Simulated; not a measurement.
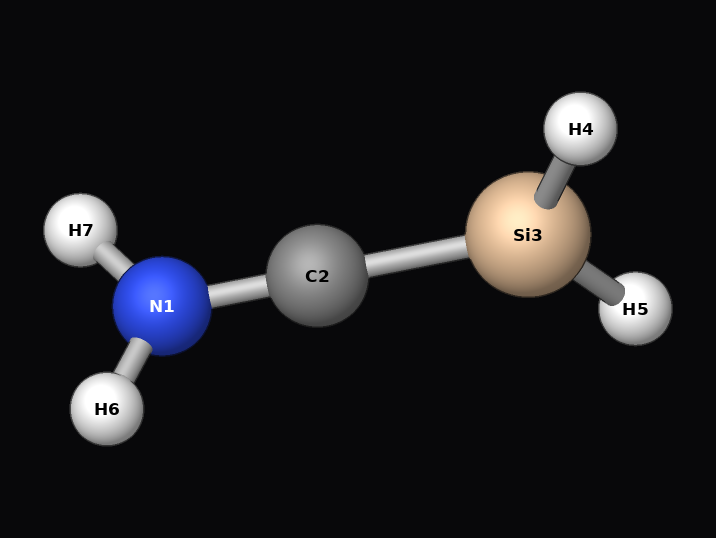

The questions are on Mulliken charges. State: charge +1, singlet. The geometry was computed by an optimisation with PBE-D4/def2-SVP. No frequency run is at hand to confirm it as a minimum. Properties computed with RKS PBE-D4/def2-SVP.

Q: Which atom carries the highest charge (most positive or least negative)?

A: Si3 (0.38 e).

Q: And the lowest?

A: C2 (−0.10 e).

Give the Mulliken charges atom by atom.

```json
{"atom": "N1", "value (e)": "0.09"}
{"atom": "C2", "value (e)": "−0.10"}
{"atom": "Si3", "value (e)": "0.38"}
{"atom": "H4", "value (e)": "0.09"}
{"atom": "H5", "value (e)": "0.09"}
{"atom": "H6", "value (e)": "0.23"}
{"atom": "H7", "value (e)": "0.23"}
```

Mulliken values depend strongly on the basis set and can even reverse the polarity of a bond.

Run time: the run behind this (7 atoms in its input) took 8 s of wall time on 2 threads of Arm Neoverse V1. The host was shared with other jobs. The program was a development build.
